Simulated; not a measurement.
# NbN/GaN/TaC: predicting the conductance of a thicker barrier

How it was computed: unnamed code, plane waves with PAW datasets, PBE. Interfaces are relaxed in a short slab (with D3(BJ) where the barrier is layered), set between ideal electrode layers that go on as semi-infinite leads, and the zero-bias conductance G at 300 K comes from T(E) on a typed mesh. The error is the largest of the program's estimates from energy step, mesh, the leads' potential steps and neutrality; its separate bound for narrow resonances between the energies solved isn't counted and can be far larger. The lower electrode is NbN (rock salt 111), the upper TaC (rock salt 111) and the barrier GaN (wurtzite 0001), on a net of side 3.125 Å; d is the distance between the electrodes' last planes.

The runs shown:

```
planes in the barrier  d (Å)  G (S/m²)  error (%)  lead step (meV)
                    4   7.09   1.56e14         45               79
                    8  12.43   1.19e13         47               19
                   12  17.76   6.81e12         53               19
```

Task: A further run has 16 planes, d = 23.09 Å. Fit G ∝ exp(−βd) to the rows shown and predict its conductance.

A: Take y = ln G: 32.68, 30.11 and 29.55. The means are d = 12.43 Å and y = 30.78; Σ(Δd Δy) = −16.72 and Σ(Δd)² = 56.92, so the slope is −0.294 Å⁻¹ (β = 0.294 Å⁻¹). At d = 23.09 Å, y = 30.78 − 0.294 × 10.66 = 27.65, or G = 1.02e12 S/m².

**The withheld run.** The run gave 2.15e12 S/m², with an error estimate of 97 % and a lead step of 19 meV. The prediction is 0.472 times that, too low by a factor of 2.1. Step by step the slopes are 0.48, 0.11 and 0.22 Å⁻¹. How much of this is a real bend and how much error of the rows wasn't traced.

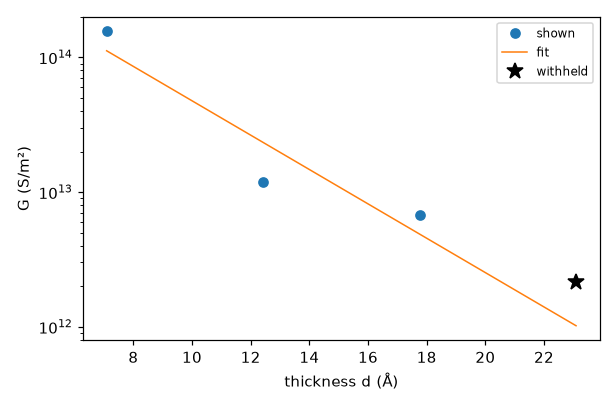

Fit and withheld run.

Caveats: The interfaces are ideal, one cell wide, strained to a common net and relaxed from one registry with their symmetry kept. PBE's gaps are too small, so true decay constants are likely larger where the Fermi level lies deep in a gap. No spin-orbit coupling, phonons, disorder or image charges enter. The rows shown are chosen by tests on error estimates (under 100 to 120 %), lead steps (under 150 meV, though the program warns over 25), intact interfaces and, for fits, a steady trend in the rows shown; the data set holds 414 series of this kind, and not all pass.

Wall times in the study that this comes from, which may hold more runs than are used here (PBE, cutoff 420 eV), all on 4 threads of Arm Neoverse V1, shared host:

| run | formula | atoms | k-mesh | wall time |
| --- | --- | --- | --- | --- |
| cell relaxation | NbN | 6 | 12×12×4 | 7.3 s |
| cell relaxation | TaC | 6 | 12×12×4 | 6.8 s |
| relaxation of atoms | TaNbGa2CN3 | 16 | 8×8×1 | 58 s |
| SCF and transmission | Ta7Nb8Ga2C8N9 | 34 | 12×12×1 | 3.2 min |
| SCF and transmission | Ta7Nb8Ga4C8N11 | 38 | 12×12×1 | 4.1 min |
| SCF and transmission | Ta7Nb8Ga6C8N13 | 42 | 12×12×1 | 5 min |
| SCF and transmission | Ta7Nb8Ga8C8N15 | 46 | 12×12×1 | 6.8 min |

[Logs are printed without paths, hosts, clocks, repeated set-up lines and the standing remarks that a program may print on its own settings, such as how far it seeks lower states.]
